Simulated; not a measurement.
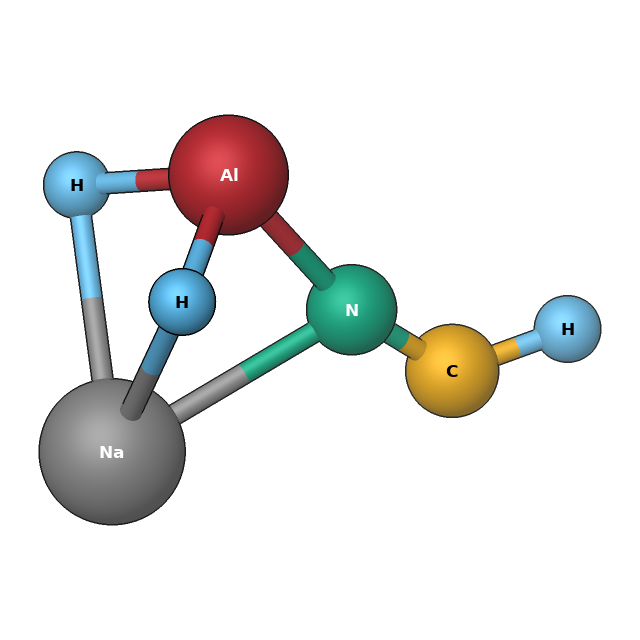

(Drawn from a calculation with the program.)

A ball-and-stick model of a molecule. Every bond is drawn as one stick, whatever its order.

Give the formula.

Answer. CH₃AlNNa, 7 atoms: 1 carbon, 3 hydrogen, 1 aluminium, 1 nitrogen and 1 sodium.

Give the symmetry (Schoenflies symbol).

Answer. Cs.

Count the bonded pairs by element.

Answer. 2 Na–H, 2 Al–H, 1 C–N, 1 Al–N, 1 C–H, 1 N–Na. Sticks follow a distance rule.

How many sets of symmetry-equivalent atoms are there?

Answer. 6: 1 N, 1 C, 1 Na, 1 Al, 1 H, 2 H.

Time and hardware: the run behind this (7 atoms in its input) took 11 s (wall time) on 2 threads of Arm Neoverse V2. The host was shared with other jobs. The program was a development build.
